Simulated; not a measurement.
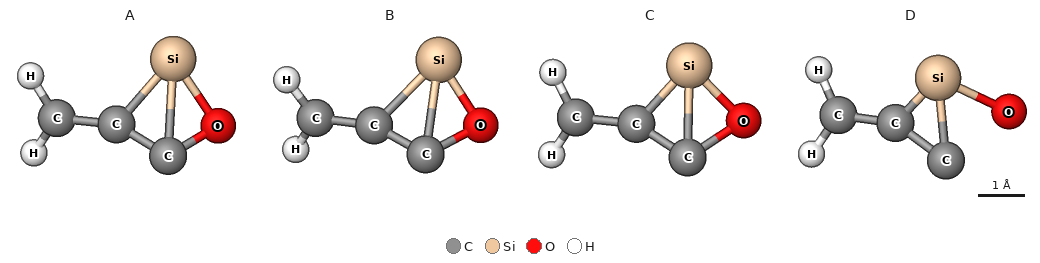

4 geometries from one relaxation of C3H2OSi, in shuffled order. A ball-and-stick model, seen at a tilt.

It is one of the separated reactants of a reaction.

All numbers below come from RKS PBE-D4/def2-SVP. Settings: force threshold 0.03 eV/Å; at most 250 steps.

Q: Order the frames from highest to lowest energy.

A: D, C, A, B. They are steps 0, 2, 3, 14, at +145.2 kcal/mol, +15.8 kcal/mol, +4.36 kcal/mol relative to the last. After 12 accepted moves (14 points after the start) the energy has fallen by 145.2 kcal/mol. The largest force component goes from 22 to 0.018 eV/Å. The line search rejected the trial steps at points 4, 11 of the run. The atom that moves furthest after the best rigid fit is the Si atom (0.68 Å). By element the largest moves are Si 0.68 Å, H 0.52 Å, O 0.37 Å, C 0.23 Å. Near-neighbour distances that change, for instance: C–Si 1.423 → 2.012 Å, C–Si 2.467 → 3.016 Å, C–O 1.797 → 1.450 Å, C–Si 1.818 → 2.121 Å. New bonds form: C–O (1.80 → 1.45 Å). Among the angles between lasting bonds that change: C–Si–O 101.0° → 77.3°, C–Si–O 59.5° → 42.9°, C–C–Si 50.4° → 66.5°. Groups turn about C–C by about 45°. Cost: 19 s on 2 threads of Arm Neoverse V2, with other jobs on the host.
